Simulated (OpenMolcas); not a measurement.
# triplet NH3S, step by step

We compute a single-point energy (UHF/STO-3G), then a single-point energy (CASSCF(2,2)/STO-3G), then the energy (CASPT2(2,2)/STO-3G), then the energy (SC-NEVPT2(2,2)/STO-3G), then a single-point energy (MRCI(2,2)/STO-3G) of triplet NH3S. 

Program for the calculation: OpenMolcas 26.06.

3 further runs of the same task are left out: 1 for a known fault of the program, 2 set aside as unsound or not needed.

## (1) The molecule

The species is NH3S (5 atoms), meant as a triplet with charge 0. As SMILES of the parent species, `NS`. The coordinates come from a GFN2-xTB relaxation. This is one conformer, not always the lowest. That shape belongs to the parent species and isn't relaxed for this state.

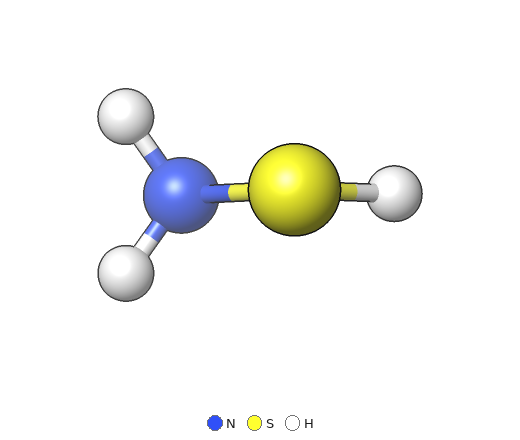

Viewed from a chosen angle; nitrogen blue, sulfur yellow, hydrogen white.

## (2) A single-point energy at UHF/STO-3G (run 1)

step1.input

```
* H3NS Hartree-Fock
&GATEWAY
BasLib
$CurrDir
Coord
5
angstrom
N       -0.162760      -0.507400      -0.231700
S        0.168270       0.954370       0.610330
H        0.015040      -1.300690       0.375430
H       -1.135990      -0.524720      -0.519210
H        1.115440       1.378440      -0.234860
Basis
STO-3G
Group
NoSym
&SEWARD
&SCF
UHF
Spin
3
Scramble
0.25
PrOrbitals
1 1
```

The basis set STO-3G is read from a file made from the Basis Set Exchange's data (not shown).

Command:

```bash
$ export MOLCAS_MEM=1860
$ pymolcas step1.input > step1.log
```

What it wrote:

```text
--- Start Module: gateway ---
[...]
--- Stop Module: gateway /rc=_RC_ALL_IS_WELL_ ---
--- Start Module: seward ---
[...]
      Basis functions           17
--- Stop Module: seward /rc=_RC_ALL_IS_WELL_ ---
--- Start Module: scf ---
[...]
       Convergence after  23 Iterations
[...]
::    Total SCF energy                               -448.3599437778
[...]
      Total spin, S                                     1.0039624678
[...]
      Total electronic charge=   26.000000
      Total            charge=   -0.000000
[...]
      Dipole Moment (debye):
      Origin of the operator (angstrom)=    0.0632    0.4685    0.3242
                   X=  7.8578E-02               Y=  1.4184E+00               Z=  1.1346E+00           Total=  1.8181E+00
      Quadrupole Moment (debye*angstrom):
[...]
--- Stop Module: scf /rc=_RC_ALL_IS_WELL_ ---
[...]
```

Run time: 2 s. Hardware: 1 thread of Arm Neoverse V1, shared host; peak memory 0.37 GiB.

## (3) A single-point energy at CASSCF(2,2)/STO-3G (run 2)

step2.input

```
&GATEWAY
 BasLib = $CurrDir
 Coord
 5
 angstrom
 N       -0.162760      -0.507400      -0.231700
 S        0.168270       0.954370       0.610330
 H        0.015040      -1.300690       0.375430
 H       -1.135990      -0.524720      -0.519210
 H        1.115440       1.378440      -0.234860
 Basis = STO-3G
 Group = NoSym

&SEWARD

&RASSCF
 FileOrb = $CurrDir/step1.UnaOrb
 Spin = 3
 Nactel = 2 0 0
 Inactive = 12
 Ras2 = 2
 OrbListing = Nothing
 OrbAppear = Compact
```

The basis set STO-3G is read from a file made from the Basis Set Exchange's data (not shown).

Command:

```bash
$ export MOLCAS_MEM=1860
$ pymolcas step2.input > step2.log
```

What it wrote:

```text
--- Start Module: gateway ---
[...]
--- Stop Module: gateway /rc=_RC_ALL_IS_WELL_ ---
--- Start Module: seward ---
[...]
      Basis functions           17
--- Stop Module: seward /rc=_RC_ALL_IS_WELL_ ---
--- Start Module: rasscf ---
[...]
      Number of active orbitals                  2
[...]
      Spin quantum number                      1.0
[...]
      Active orbitals                            2
[...]
      Number of CSFs                             1
[...]
      Number of root(s) required                 1
[...]
      Convergence after 11 iterations
[...]
      printout of CI-coefficients larger than  0.05 for root  1
      energy=    -448.356915
      conf/sym  11     Coeff  Weight
             1  uu   1.00000 1.00000
      Natural orbitals and occupation numbers for root  1
      sym 1:   1.000000   1.000000
      ************************************************************************************************************************
      *                                                    Final results                                                     *
[...]
::    RASSCF root number  1 Total energy:   -448.35691469
[...]
      Total electronic charge=   26.000000
      Total            charge=   -0.000000
[...]
      Dipole Moment (debye):
      Origin of the operator (angstrom)=    0.0632    0.4685    0.3242
                   X=  8.8107E-02               Y=  1.4245E+00               Z=  1.1278E+00           Total=  1.8191E+00
      Quadrupole Moment (debye*angstrom):
[...]
--- Stop Module: rasscf /rc=_RC_ALL_IS_WELL_ ---
[...]
```

Wall time 1.8 s (1 thread of Arm Neoverse V1, shared host); peak memory 0.37 GiB.

## (4) A single-point energy at CASPT2(2,2)/STO-3G (run 3)

step3.inp

```
>>> EXPORT MOLCAS_PRINT=2

&GATEWAY
 BasLib
 $CurrDir
 Coord
 5
 angstrom
 N       -0.162760      -0.507400      -0.231700
 S        0.168270       0.954370       0.610330
 H        0.015040      -1.300690       0.375430
 H       -1.135990      -0.524720      -0.519210
 H        1.115440       1.378440      -0.234860
 Basis
 STO-3G
 Group
 NoSym

&SEWARD

&RASSCF
 FileOrb
 $CurrDir/step2.RasOrb
 Spin
 3
 Nactel
 2 0 0
 Inactive
 12
 Ras2
 2
 OrbListing
 Nothing
 OrbAppear
 Compact

&CASPT2
 Imaginary
 0.1
 Frozen
 6
```

The basis set STO-3G is read from a file made from the Basis Set Exchange's data (not shown).

Command:

```bash
$ export MOLCAS_MEM=1860
$ pymolcas step3.inp > step3.log
```

What it wrote:

```text
--- Start Module: gateway ---
[...]
--- Stop Module: gateway /rc=_RC_ALL_IS_WELL_ ---
[...]
      Basis functions           17
[...]
--- Start Module: rasscf ---
[...]
      Number of active orbitals                  2
[...]
      Spin quantum number                      1.0
[...]
      Active orbitals                            2
[...]
      Number of CSFs                             1
[...]
      Number of root(s) required                 1
[...]
      Convergence after  4 iterations
[...]
      printout of CI-coefficients larger than  0.05 for root  1
      energy=    -448.356915
      conf/sym  11     Coeff  Weight
             1  uu   1.00000 1.00000
      Natural orbitals and occupation numbers for root  1
      sym 1:   1.000000   1.000000
      ************************************************************************************************************************
      *                                                    Final results                                                     *
[...]
::    RASSCF root number  1 Total energy:   -448.35691469
[...]
      Total electronic charge=   26.000000
      Total            charge=   -0.000000
[...]
      Dipole Moment (debye):
      Origin of the operator (angstrom)=    0.0632    0.4685    0.3242
                   X=  8.8120E-02               Y=  1.4246E+00               Z=  1.1278E+00           Total=  1.8191E+00
      Quadrupole Moment (debye*angstrom):
[...]
--- Stop Module: rasscf /rc=_RC_ALL_IS_WELL_ ---
--- Start Module: caspt2 ---
[...]
 ###    WARNING: User changed nr of frozen orbitals.                         ###
 ###############################################################################
[...]
      E2 (Variational):          -0.0548692109
      Total energy:            -448.4117839009
[...]
      Reference weight:           0.97625
[...]
::    CASPT2 Root  1     Total energy:   -448.41178390
[...]
--- Stop Module: caspt2 /rc=_RC_ALL_IS_WELL_ ---
[...]
```

It took 1.8 s on 1 thread of Arm Neoverse V1, shared host; peak memory 0.37 GiB.

## (5) A single-point energy at SC-NEVPT2(2,2)/STO-3G (run 4)

step4.input

```
&GATEWAY
  BASLIB
  $CurrDir
  COORD
  5
  angstrom
  N       -0.162760      -0.507400      -0.231700
  S        0.168270       0.954370       0.610330
  H        0.015040      -1.300690       0.375430
  H       -1.135990      -0.524720      -0.519210
  H        1.115440       1.378440      -0.234860
  BASIS
  STO-3G
  GROUP
  NoSym

&SEWARD

&RASSCF
  FILEORB
  $CurrDir/step2.RasOrb
  SPIN
  3
  NACTEL
  2 0 0
  INACTIVE
  12
  RAS2
  2
  ORBLISTING
  Nothing
  ORBAPPEAR
  Compact

&CASPT2
  SC-NEVPT2
  FROZEN
  6
```

The basis set STO-3G is read from a file made from the Basis Set Exchange's data (not shown).

Command:

```bash
$ export MOLCAS_MEM=1860
$ pymolcas step4.input > step4.log
```

What it wrote:

```text
--- Start Module: gateway ---

                                              &GATEWAY

                       available to each process: 1.9 GB of memory, 1 thread

 Basis Set     1 Label: N.STO-3G
 Basis set is read from library:.
 basistype.tbl is not found

 Basis Set     2 Label: S.STO-3G
 Basis set is read from library:.
 basistype.tbl is not found

 Basis Set     3 Label: H.STO-3G
 Basis set is read from library:.
 basistype.tbl is not found

++    Symmetry information:
      ---------------------

                    Character Table for C1

                             E
                    a        1  x, y, xy, Rz, z, xz, Ry, yz, Rx, I
--

++    Basis set information:
      ----------------------

      Basis set label: N.STO-3G.........

      Electronic valence basis set:
      ------------------
      Associated Effective Charge   7.000000 au
      Associated Actual Charge      7.000000 au
      Nuclear Model: Point charge

      Shell  nPrim  nBasis  Cartesian Spherical Contaminant
         s       6       2        X
[... 121 lines left out ...]
      Nuclear repulsion energy =   57.85755577
[... 76 lines left out ...]
      Convergence after  4 iterations
[... 10 lines left out ...]
      printout of CI-coefficients larger than  0.05 for root  1
[... 1 line left out ...]
      conf/sym  11     Coeff  Weight
[... 6 lines left out ...]
      *                                                    Final results                                                     *
[... 6 lines left out ...]
      RASSCF energy for state  1                   -448.35691469
[... 12 lines left out ...]
::    RASSCF root number  1 Total energy:   -448.35691469
[... 29 lines left out ...]
      Dipole Moment (debye):
[... 28 lines left out ...]
      Spin density orbitals for root   1 are written to the SPDORB.1 file
[... 56 lines left out ...]
      Imaginary shift                            0.00
[... 11 lines left out ...]
++ NEVPT2 computation for group   1

********************************************************************************
 Multi-State initialization phase begins for group   1
--------------------------------------------------------------------------------
********************************************************************************
 Compute H0 matrices for state    1
--------------------------------------------------------------------------------
--------------------------------------------------------------------------------
 H0 matrices have been computed.

********************************************************************************
  NEVPT2 EQUATION SOLUTION
--------------------------------------------------------------------------------
 ###############################################################################
 ###    Location: AixRd                                                      ###
 ###    File: LUCIEX                                                         ###
 ###    Premature abort while reading buffer from disk                       ###
 ###    End of file reached                                                  ###
 ###############################################################################

--- Stop Module: caspt2 /rc=-6 ---

.########################.
.# Non-zero return code #.
.########################.

    Timing: Wall=1.54 User=1.17 System=0.36
```

Wall time 1.8 s (1 thread of Arm Neoverse V1, shared host); peak memory 0.37 GiB.

The run ended with an error.

## (6) A single-point energy at MRCI(2,2)/STO-3G (run 5)

step5.input

```
* H3NS MRCI

&GATEWAY
 BASLIB=$CurrDir
 COORD
 5
 angstrom
 N       -0.162760      -0.507400      -0.231700
 S        0.168270       0.954370       0.610330
 H        0.015040      -1.300690       0.375430
 H       -1.135990      -0.524720      -0.519210
 H        1.115440       1.378440      -0.234860
 BASIS=STO-3G
 GROUP=NoSym

&SEWARD

&RASSCF
 FILEORB=$CurrDir/step2.RasOrb
 SPIN=3
 NACTEL=2 0 0
 INACTIVE=12
 RAS2=2
 ORBLISTING=Nothing
 ORBAPPEAR=Compact

&MOTRA
 LUMORB
 FROZEN=6

&GUGA
 ELECTRONS=14
 SPIN=3
 INACTIVE=6
 ACTIVE=2
 CIALL=1

&MRCI
 SDCI
```

The basis set STO-3G is read from a file made from the Basis Set Exchange's data (not shown).

Command:

```bash
$ export MOLCAS_MEM=1860
$ pymolcas step5.input > step5.log
```

What it wrote:

```text
--- Start Module: gateway ---
[...]
--- Stop Module: gateway /rc=_RC_ALL_IS_WELL_ ---
[...]
      Basis functions           17
[...]
      Number of active orbitals                  2
[...]
      Spin quantum number                      1.0
[...]
      Active orbitals                            2
[...]
      Number of CSFs                             1
[...]
      Number of root(s) required                 1
[...]
      Convergence after  4 iterations
[...]
      printout of CI-coefficients larger than  0.05 for root  1
      energy=    -448.356915
      conf/sym  11     Coeff  Weight
             1  uu   1.00000 1.00000
      Natural orbitals and occupation numbers for root  1
      sym 1:   1.000000   1.000000
      ************************************************************************************************************************
      *                                                    Final results                                                     *
[...]
::    RASSCF root number  1 Total energy:   -448.35691469
[...]
      Dipole Moment (debye):
      Origin of the operator (angstrom)=    0.0632    0.4685    0.3242
                   X=  8.8120E-02               Y=  1.4246E+00               Z=  1.1278E+00           Total=  1.8191E+00
      Quadrupole Moment (debye*angstrom):
[...]
      *** WARNING: Default frozen orbitals is overwritten by user input.
      *** Default values:   6
[...]
--- Start Module: guga ---
[...]
--- Stop Module: guga /rc=_RC_ALL_IS_WELL_ ---
--- Start Module: mrci ---
[...]
       (But an ACPF correction will be computed)
       USE THE DEFAULT ACPF G-VALUE GFAC=  0.14285714285714285
[...]
                      CI ENERGY:  -448.43337002
[...]
                ACPF CORRECTION:    -0.00374864
[...]
      Total electronic charge=   26.000000
      Total            charge=   -0.000000
[...]
     ACPF CORRECTION:     -0.00374864
[...]
  CI State   1     Total energy:   -448.43337002     QDav:     -0.00440944     QACPF:     -0.00374864
[...]
--- Stop Module: mrci /rc=_RC_ALL_IS_WELL_ ---
[...]
```

It took 2 s on 1 thread of Arm Neoverse V1, shared host; peak memory 0.37 GiB.

## (7) Summary of results

| quantity | value |
| --- | --- |
| run 1, UHF/STO-3G: total energy | -448.35994 Eh |
| run 1, UHF/STO-3G: dipole moment | 1.82 D |
| run 1, UHF/STO-3G: HOMO energy (highest over α and β) | -0.43 eV |
| run 1, UHF/STO-3G: LUMO energy (lowest over α and β) | 4.82 eV |
| run 1, UHF/STO-3G: ⟨S²⟩ | 2.012 |
| run 2, CASSCF(2,2)/STO-3G: total energy | -448.35691 Eh |
| run 2, CASSCF(2,2)/STO-3G: dipole moment (CASSCF density) | 1.82 D |
| run 3, CASPT2(2,2)/STO-3G: total energy | -448.41178 Eh |
| run 3, CASPT2(2,2)/STO-3G: dipole moment (CASSCF density) | 1.82 D |
| run 5, MRCI(2,2)/STO-3G: total energy | -448.43337 Eh |
| run 5, MRCI(2,2)/STO-3G: dipole moment (CASSCF density) | 1.82 D |
| run 4, SC-NEVPT2(2,2)/STO-3G | no result (crashed) |

1 of the 5 runs did not end normally.
